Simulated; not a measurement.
# Pb(111) / 5.5 Å vacuum / Y(0001): current against voltage, part 2 of 2

Aim: the current through Pb(111) / 5.5 Å vacuum / Y(0001) against voltage, with the density solved under bias.

unnamed code; plane-wave DFT, PBEsol, PAW files; density and current solved under bias between two reservoirs (Landauer), atoms on ideal sites; PAW set soft_1.

So far: The structure; Current against voltage.

## 2. Current against voltage (continued)

The Hartree potential energy less that at 0 V, planar mean (0.5 V) oscillates, so the rows of the table below give means over windows of 10 Å about each position, cut where the curve ends. Its maxima inside the range that stand out by 2 % of the span (Å: eV): 6.7: 0.248, 24.2: 0.222, 32.8: 0.214, 38.3: -0.108. Its minima: 22.7: 0.210, 28.2: 0.190, 37.5: -0.141, 64.7: -0.265.

Table of Hartree potential energy less that at 0 V, planar mean by z; means over each step:

| z (Å) | 0.5 V (eV) | -0.5 V (eV) | 1 V (eV) | -1 V (eV) |
| --- | --- | --- | --- | --- |
| 0 | 0.105 | -0.0988 | 0.212 | -0.203 |
| 10 | 0.244 | -0.244 | 0.484 | -0.492 |
| 20 | 0.224 | -0.226 | 0.450 | -0.460 |
| 30 | 0.194 | -0.204 | 0.402 | -0.420 |
| 40 | -0.150 | 0.162 | -0.289 | 0.346 |
| 50 | -0.228 | 0.226 | -0.476 | 0.458 |
| 60 | -0.254 | 0.253 | -0.514 | 0.504 |
| 70 | -0.163 | 0.162 | -0.318 | 0.326 |

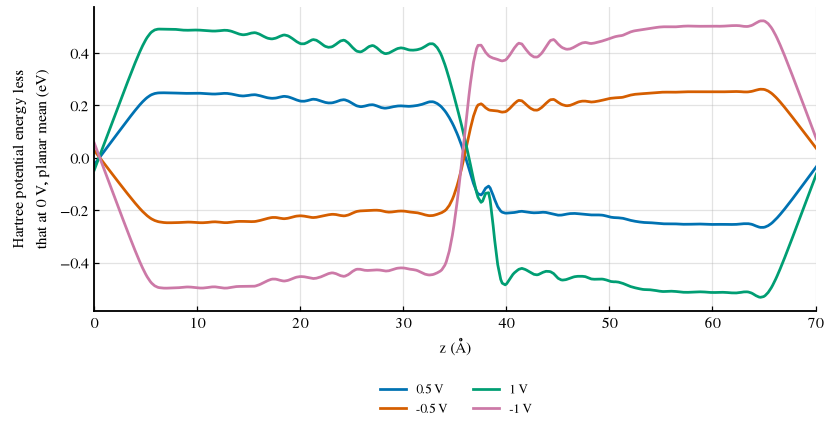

Hartree potential energy less that at 0 V, planar mean against z.

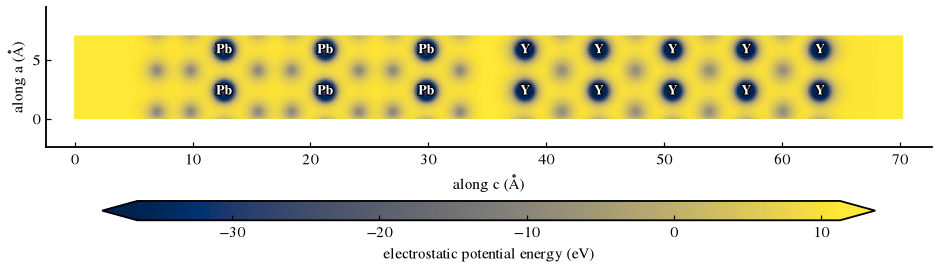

Electrostatic potential energy in the ca plane at fractional y = 0.333, with atoms of Pb and Y within 0.2 Å of it. With pseudopotentials it is smooth inside the atoms' cores, unlike the true potential.

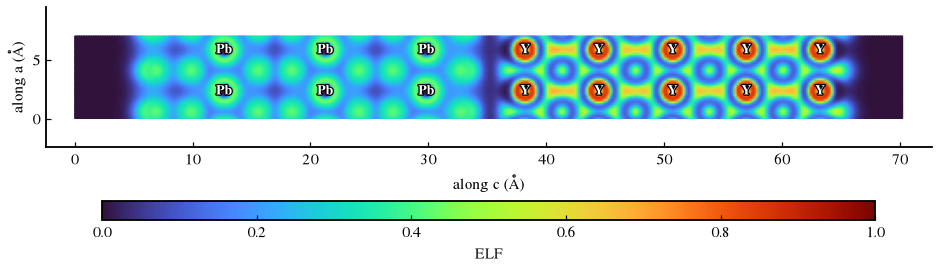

ELF in the ca plane at fractional y = 0.333, with atoms of Pb and Y within 0.2 Å of it. It is the smooth field of the valence electrons, not physical close to the nuclei.

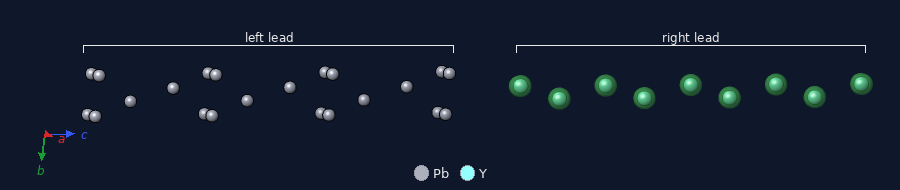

Surface of ELF = 0.79.

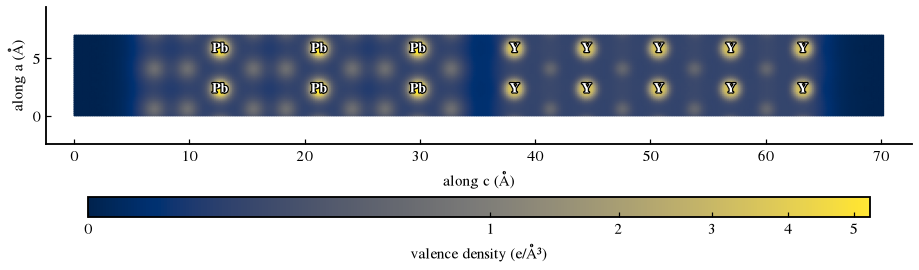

Valence density in the ca plane at fractional y = 0.333, with atoms of Pb and Y within 0.2 Å of it. It is the smooth field of the valence electrons, not physical close to the nuclei. The colour scale is stretched toward low values.

The biased cycles converged, and the potential of a lead differs from one period to the next by at most 267 meV, more than the few hundredths of an eV wanted.

By hand: at 1 V the transmission averages 0.200 per spin between −V/2 and V/2, so I ≈ G0 T V = 7.748×10⁻⁵ S × 0.200 × 1 V = 1.5e-5 A, against 1.5e-5 A from the program's sum.

## 3. Differences of the sweep

This step: plane-wave DFT, PBEsol, PAW files; density and current solved under bias between two reservoirs (Landauer), differences of the sweep; PAW set soft_1.

dI/dV by differences against bias:

| bias (V) | dI/dV by differences (G0 a cell) |
| --- | --- |
| -0.750 | 0.115 |
| -0.250 | 0.244 |
| 0.250 | 0.258 |
| 0.750 | 0.141 |

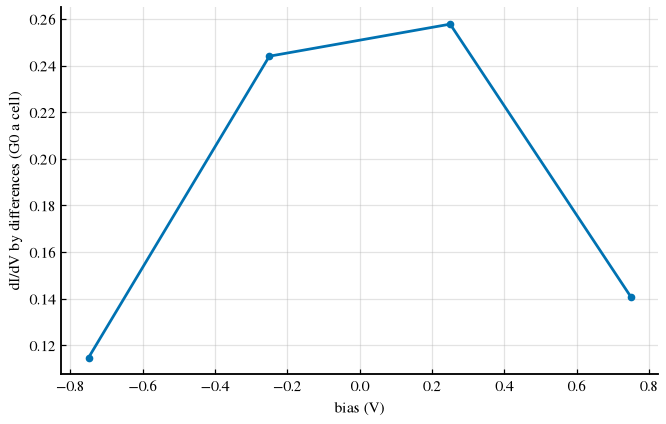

dI/dV by differences, plotted against bias.

Rectification, by row:

| \|V\| (V) | I(+V) / \|I(-V)\| |
| --- | --- |
| 0.5 | 1.056 |
| 1 | 1.111 |

## 4. Outcome

* conductance at 0 V: 2.2e14 S/m²
* current density at -1 V: -1.31e14 A/m²
* current density at -0.5 V: -8.91e13 A/m²
* current density at 0.5 V: 9.41e13 A/m²
* current density at 1 V: 1.45e14 A/m²
* voltage drop at 1 V: 0.891 V

In words: The junction passes 1.5e14 A/m² at 1 V and has a conductance of 2.2e14 S/m² at 0 V. With 0.30 G0 per surface cell the junction lies between tunnelling and contact. 89.1 % of the bias falls between the cuts in the two leads at 1 V, the rest at the reservoirs. From 0.5 to 1 V in size, I/V changes by a factor of 0.77 on the positive branch (sublinear) and 0.74 on the negative one (sublinear). At ±1 V the current is 1.1 times larger when the lower lead has the higher Fermi level, and the half mesh gives the same sense (1.1). The leads' potential fails to repeat by up to 267 meV, more than the few hundredths of an eV wanted. On every other k-point the current differs by up to 5.5 % (at 0.5 V), a sign, though no proof, that the mesh serves. Spin-orbit coupling is left out, which matters for Pb. Y(0001) is compressed by 4.1 % in plane to fit Pb(111), at its own atomic volume.

Measured cost of a run of the study that this comes from (SCF and current under bias, PBEsol, Y9Pb10, 19 atoms, k-mesh 6×6×1, cutoff 420 eV): 17 min on 4 threads of Arm Neoverse V1, shared host.

[Hosts, paths, dates, database ids (printed as entryN), source tags and the programs' standing remarks are cut or masked in the printed files.]
